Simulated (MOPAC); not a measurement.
## Frequency calculation of C₂H₃N (part 1 of 2)

System: C₂H₃N (isocyanomethane).
Method: PM6, closed shell (MOPAC 23.2.5).

The geometry was optimised with PM6.

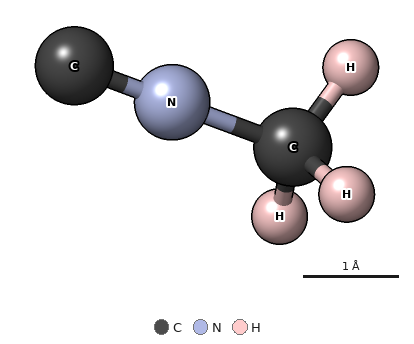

*The structure as given in the input (ball-and-stick view, seen at a tilt).*

Bond lengths as drawn: C–H 1.11 Å and C–N 1.17 to 1.44 Å.

**Input (c2h3n.mop)**
```
PM6 CHARGE=0 THERMO FORCE AUX(PRECISION=6) T=10M THREADS=1
isocyanomethane, PM6

C 0.809163 1 -1.735905 1 0.893355 1
N 0.363348 1 -0.779202 1 0.396328 1
C -0.185823 1 0.401177 1 -0.215781 1
H -1.146533 1 0.173094 1 -0.715422 1
H 0.509141 1 0.809080 1 -0.974328 1
H -0.369116 1 1.186653 1 0.542003 1
```

Launch command:
```bash
mopac c2h3n.mop
```

**Log**
```
MOPAC v23.2.5
PM6 CALCULATION RESULTS

 *  PM6        - The PM6 Hamiltonian to be used
 *
 *
 *
 *                 CHARGE ON SYSTEM = 0
 *
 *
 *
 *  FORCE      - FORCE CALCULATION SPECIFIED
 *  THREADS=1  - MULTI-THREADING NOT USED
 *  AUX        - OUTPUT AUXILIARY INFORMATION
 *  THERMO     - THERMODYNAMIC QUANTITIES TO BE CALCULATED
PM6 CHARGE=0 THERMO FORCE AUX(PRECISION=6) T=10M THREADS=1
 isocyanomethane, PM6

   ATOM   CHEMICAL          X               Y               Z
  NUMBER   SYMBOL      (ANGSTROMS)     (ANGSTROMS)     (ANGSTROMS)

     1       C          0.80916300  *  -1.73590500  *   0.89335500  *
     2       N          0.36334800  *  -0.77920200  *   0.39632800  *
     3       C         -0.18582300  *   0.40117700  *  -0.21578100  *
     4       H         -1.14653300  *   0.17309400  *  -0.71542200  *
     5       H          0.50914100  *   0.80908000  *  -0.97432800  *
     6       H         -0.36911600  *   1.18665300  *   0.54200300  *

          CARTESIAN COORDINATES

    NO.       ATOM           X           Y           Z

     1         C          0.8092     -1.7359      0.8934
     2         N          0.3633     -0.7792      0.3963
     3         C         -0.1858      0.4012     -0.2158
     4         H         -1.1465      0.1731     -0.7154
     5         H          0.5091      0.8091     -0.9743
     6         H         -0.3691      1.1867      0.5420

           Empirical Formula: C2 H3 N  =     6 atoms

      MOLECULAR POINT GROUP   :   C3v

      RHF CALCULATION, NO. OF DOUBLY OCCUPIED LEVELS = 8

          HEAT OF FORMATION =      45.469084 KCALS/MOLE

          CARTESIAN COORDINATE DERIVATIVES

   NUMBER  ATOM         X            Y            Z

     1       C      0.043362     0.027197     0.000002
     2       N     -0.023486    -0.041357    -0.003602
     3       C     -0.026387    -0.018859     0.000184
     4       H     -0.000637     0.021455     0.008588
     5       H      0.006435    -0.001570     0.008279
     6       H      0.000712     0.013134    -0.013452

 DIPOLE           X         Y         Z       TOTAL
 POINT-CHG.     1.721     0.002    -0.000     1.721
 HYBRID         1.613     0.000    -0.000     1.613
 SUM            3.334     0.002    -0.000     3.334

          GRADIENT NORM =   0.08335

          MOLECULAR WEIGHT =   41.05

          ROTATIONAL CONSTANTS IN CM(-1)

          A =    5.20571772   B =    0.33008145   C =    0.33007983

           PRINCIPAL MOMENTS OF INERTIA IN UNITS OF 10**(-40)*GRAM-CM**2

          A =        5.3773   B =       84.8056   C =       84.8060

          ORIENTATION OF MOLECULE IN FORCE CALCULATION

    NO.       ATOM         X         Y         Z

     1          C      -1.3811   -0.0005    0.0000
     2          N      -0.2144   -0.0005    0.0000
     3          C       1.2242    0.0007    0.0000
     4          H       1.6171   -0.9255   -0.4609
     5          H       1.6163    0.0652    1.0329
     6          H       1.6155    0.8635   -0.5721

    FIRST DERIVATIVES WILL BE USED IN THE CALCULATION OF SECOND DERIVATIVES

          ESTIMATED TIME TO COMPLETE CALCULATION =        0.28 SECONDS

    FOR POINT-GROUP C3v  THERE ARE   6 UNIQUE SYMMETRY FUNCTIONS.

 STEP:   1 TIME =     0.01 SECS, INTEGRAL =      0.01 TIME LEFT:    599.98
 STEP:   2 TIME =     0.00 SECS, INTEGRAL =      0.01 TIME LEFT:    599.98
 STEP:   3 TIME =     0.01 SECS, INTEGRAL =      0.02 TIME LEFT:    599.98
 STEP:   4 TIME =     0.00 SECS, INTEGRAL =      0.02 TIME LEFT:    599.98
 STEP:   5 TIME =     0.00 SECS, INTEGRAL =      0.02 TIME LEFT:    599.98
 STEP:   6 TIME =     0.00 SECS, INTEGRAL =      0.02 TIME LEFT:    599.98
 STEP:   7 TIME =     0.01 SECS, INTEGRAL =      0.02 TIME LEFT:    599.97
 STEP:   8 TIME =     0.00 SECS, INTEGRAL =      0.02 TIME LEFT:    599.97
 STEP:   9 TIME =     0.00 SECS, INTEGRAL =      0.02 TIME LEFT:    599.97
 STEP:  10 TIME =     0.00 SECS, INTEGRAL =      0.02 TIME LEFT:    599.97
 STEP:  11 TIME =     0.00 SECS, INTEGRAL =      0.02 TIME LEFT:    599.97
 STEP:  12 TIME =     0.00 SECS, INTEGRAL =      0.02 TIME LEFT:    599.97
 STEP:  13                       INTEGRAL =      0.02 TIME LEFT:    599.97
 STEP:  14                       INTEGRAL =      0.02 TIME LEFT:    599.97
 STEP:  15                       INTEGRAL =      0.02 TIME LEFT:    599.97
 STEP:  16                       INTEGRAL =      0.02 TIME LEFT:    599.97
 STEP:  17                       INTEGRAL =      0.02 TIME LEFT:    599.97
 STEP:  18                       INTEGRAL =      0.02 TIME LEFT:    599.97

(To convert to Hartree/Bohr^2, multiply by (10^(-21) x N x a0^2)/(4.184 x 627.51) =  0.0642)

           FORCE MATRIX IN MILLIDYNES/ANGSTROM

                  C  1       N  2       C  3       H  4       H  5       H  6
 ------------------------------------------------------------------------------
     C    1  16.415642
     N    2  15.983149  22.725054
     C    3   0.389101   5.173482  11.461620
     H    4   0.044864   0.797457   3.356543   4.156835
     H    5   0.045290   0.797153   3.355989   0.427066   4.156835
     H    6   0.045199   0.797290   3.355815   0.427401   0.427066   4.156835

          HEAT OF FORMATION =      45.469084 KCALS/MOLE

          ZERO POINT ENERGY      25.646 KCAL/MOL

           NORMAL COORDINATE ANALYSIS (Total motion = 1 Angstrom)

   Root No.       1         2         3         4         5         6         7         8

                 1 E       1 E       1 A1      2 E       2 E       3 E       3 E       2 A1

                 327.4     327.4    1072.1    1077.0    1077.0    1238.0    1238.0    1334.3

           1    0.0000    0.0001   -0.1568    0.0000    0.0000    0.0000   -0.0000   -0.0033
           2   -0.0012   -0.1443   -0.0001   -0.0001   -0.0040   -0.0002    0.0005   -0.0000
           3   -0.1437    0.0012    0.0000    0.0040   -0.0001    0.0005    0.0002    0.0000
           4   -0.0000   -0.0001   -0.0869   -0.0000   -0.0000   -0.0000    0.0000   -0.0020
           5    0.0017    0.1991   -0.0000    0.0015    0.0436    0.0026   -0.0071   -0.0000
           6    0.1984   -0.0017    0.0000   -0.0431    0.0015   -0.0071   -0.0026    0.0000
           7    0.0000    0.0000    0.2126    0.0000    0.0000   -0.0000    0.0000   -0.0654
           8   -0.0005   -0.0532    0.0001   -0.0027   -0.0813    0.0107   -0.0291   -0.0000
           9   -0.0530    0.0005   -0.0000    0.0805   -0.0027   -0.0290   -0.0108   -0.0000
          10   -0.0976   -0.1929    0.1809   -0.1548    0.3431   -0.0217   -0.2031    0.2818
          11   -0.0016   -0.1386    0.0100    0.0311    0.1154   -0.1872   -0.0632    0.1152
          12   -0.1374    0.0005    0.0049   -0.1573   -0.0223    0.3544   -0.0797    0.0572
          13    0.2153    0.0117    0.1809    0.3716   -0.0362    0.1861    0.0824    0.2819
          14   -0.0017   -0.1372   -0.0006    0.0102    0.1712   -0.1677    0.3672   -0.0078
          15   -0.1382    0.0011   -0.0110   -0.1019   -0.0009   -0.0739   -0.0604   -0.1283
          16   -0.1177    0.1814    0.1809   -0.2168   -0.3070   -0.1643    0.1204    0.2819
          17   -0.0002   -0.1382   -0.0091   -0.0276    0.1245    0.1933    0.1353   -0.1070
          18   -0.1368    0.0019    0.0061   -0.1480    0.0370    0.1569    0.3025    0.0710

   Root No.       9        10        11        12

                 3 A1      4 E       4 E       4 A1

                2167.1    2662.4    2662.4    2756.6

           1   -0.3394   -0.0000    0.0000    0.0044
           2   -0.0001    0.0000   -0.0001   -0.0000
           3    0.0000   -0.0001   -0.0000    0.0000
           4    0.3593   -0.0000    0.0000   -0.0096
           5    0.0002    0.0001   -0.0026   -0.0000
           6   -0.0000   -0.0024   -0.0001    0.0000
           7   -0.0701   -0.0000    0.0000   -0.0223
           8   -0.0001    0.0020   -0.0527   -0.0000
           9    0.0000   -0.0489   -0.0021   -0.0000
          10   -0.0379   -0.0770   -0.1858    0.1161
          11   -0.0602    0.1701    0.3803   -0.2682
          12   -0.0299    0.0586    0.2016   -0.1334
          13   -0.0379    0.1874    0.0209    0.1159
          14    0.0041    0.0298   -0.0243    0.0186
          15    0.0670    0.4335    0.0500    0.2990
          16   -0.0378   -0.1104    0.1646    0.1158
          17    0.0559   -0.2249    0.3094    0.2497
          18   -0.0371    0.1244   -0.2247   -0.1656

           MASS-WEIGHTED COORDINATE ANALYSIS (NORMAL COORDINATES)

   Root No.       1         2         3         4         5         6         7         8

                 1 E       1 E       1 A1      2 E       2 E       3 E       3 E       2 A1

                 327.4     327.4    1072.1    1077.0    1077.0    1238.0    1238.0    1334.3

           1    0.0000    0.0002   -0.5320    0.0000    0.0000    0.0000   -0.0000   -0.0193
           2   -0.0043   -0.5082   -0.0003   -0.0007   -0.0226   -0.0012    0.0033   -0.0000
           3   -0.5083    0.0043    0.0000    0.0226   -0.0007    0.0033    0.0012    0.0000
           4   -0.0000   -0.0004   -0.3184   -0.0000   -0.0001   -0.0000    0.0000   -0.0126
           5    0.0065    0.7575   -0.0002    0.0089    0.2639    0.0169   -0.0459   -0.0000
           6    0.7575   -0.0065    0.0000   -0.2639    0.0089   -0.0459   -0.0169    0.0000
           7    0.0000    0.0001    0.7213    0.0000    0.0002   -0.0000    0.0001   -0.3877
           8   -0.0016   -0.1874    0.0004   -0.0154   -0.4560    0.0643   -0.1741   -0.0002
           9   -0.1874    0.0016   -0.0000    0.4560   -0.0154   -0.1741   -0.0643   -0.0000
          10   -0.1000   -0.1969    0.1778   -0.2541    0.5574   -0.0378   -0.3517    0.4840
          11   -0.0017   -0.1414    0.0098    0.0510    0.1875   -0.3256   -0.1093    0.1978
          12   -0.1408    0.0005    0.0048   -0.2581   -0.0362    0.6165   -0.1382    0.0983
          13    0.2206    0.0120    0.1778    0.6099   -0.0588    0.3237    0.1427    0.4841
          14   -0.0017   -0.1400   -0.0006    0.0168    0.2783   -0.2916    0.6359   -0.0134
          15   -0.1416    0.0011   -0.0108   -0.1672   -0.0014   -0.1286   -0.1045   -0.2203
          16   -0.1206    0.1851    0.1778   -0.3558   -0.4989   -0.2858    0.2086    0.4842
          17   -0.0002   -0.1411   -0.0089   -0.0453    0.2024    0.3363    0.2343   -0.1837
          18   -0.1401    0.0020    0.0060   -0.2429    0.0600    0.2730    0.5237    0.1220

   Root No.       9        10        11        12

                 3 A1      4 E       4 E       4 A1

                2167.1    2662.4    2662.4    2756.6

           1   -0.6506   -0.0000    0.0000    0.0268
           2   -0.0002    0.0001   -0.0005   -0.0000
           3    0.0000   -0.0005   -0.0000    0.0000
           4    0.7438   -0.0000    0.0000   -0.0639
           5    0.0004    0.0006   -0.0146   -0.0000
           6   -0.0000   -0.0146   -0.0006    0.0000
           7   -0.1343   -0.0000    0.0001   -0.1367
           8   -0.0002    0.0112   -0.2777   -0.0000
           9    0.0000   -0.2777   -0.0112   -0.0000
          10   -0.0210   -0.1268   -0.2834    0.2061
          11   -0.0335    0.2800    0.5800   -0.4763
          12   -0.0166    0.0965    0.3075   -0.2370
          13   -0.0210    0.3085    0.0318    0.2059
          14    0.0023    0.0491   -0.0370    0.0331
          15    0.0372    0.7136    0.0762    0.5311
          16   -0.0210   -0.1816    0.2510    0.2057
          17    0.0310   -0.3702    0.4719    0.4435
          18   -0.0206    0.2047   -0.3427   -0.2941

          DESCRIPTION OF VIBRATIONS

 VIBRATION          2    1E          ATOM PAIR     ENERGY CONTRIBUTION    RADIAL
 FREQUENCY           327.39         N 2 -- C 3         +32.7% (116.8%)      0.0%
 TRANSITION DIPOLE   0.4799         C 1 -- N 2         +29.0% (109.8%)      0.0%
 TRAVEL (Ang.)       0.1947         C 3 -- H 4         +16.0% ( 81.6%)     28.5%
 REDUCED MASS        5.4358         C 3 -- H 6         +15.0% ( 78.9%)     28.2%
 EFFECTIVE MASS     18.2194
 FORCE CONSTANT      0.3433

 VIBRATION          3    1A1         ATOM PAIR     ENERGY CONTRIBUTION    RADIAL
 FREQUENCY          1072.13         N 2 -- C 3         +38.6% (100.0%)    100.0%
 TRANSITION DIPOLE   0.4419         C 3 -- H 4         +17.9% ( 68.2%)     13.9%
 TRAVEL (Ang.)       0.1201         C 3 -- H 5         +17.9% ( 68.2%)     13.9%
 REDUCED MASS        4.3615         C 3 -- H 6         +17.9% ( 68.2%)     13.9%
 EFFECTIVE MASS     11.6136
 FORCE CONSTANT      2.9538

 VIBRATION          5    2E          ATOM PAIR     ENERGY CONTRIBUTION    RADIAL
 FREQUENCY          1076.97         C 3 -- H 4         +36.7% ( 74.8%)     15.2%
 TRANSITION DIPOLE   0.2214         C 3 -- H 6         +32.9% ( 70.8%)     12.9%
 TRAVEL (Ang.)       0.2791         C 3 -- H 5         +17.7% ( 52.0%)      0.2%
 REDUCED MASS        0.8036         N 2 -- C 3         +12.1% ( 42.9%)      0.0%
 EFFECTIVE MASS      3.5719
 FORCE CONSTANT      0.5491

 VIBRATION          7    3E          ATOM PAIR     ENERGY CONTRIBUTION    RADIAL
 FREQUENCY          1238.05         C 3 -- H 5         +43.0% ( 55.0%)      0.5%
 TRANSITION DIPOLE   0.4733         C 3 -- H 6         +37.2% ( 51.2%)      1.4%
 TRAVEL (Ang.)       0.3838         C 3 -- H 4         +17.2% ( 34.8%)     16.5%
 REDUCED MASS        0.3698         N 2 -- C 3          +2.5% ( 13.4%)      0.0%
 EFFECTIVE MASS      1.2992
 FORCE CONSTANT      0.3340
```

Cost: the MOPAC run behind this (6 atoms in its input) took 0.08 s of wall time on one thread of Arm Neoverse N1. The host was shared with other jobs, which can slow a run.
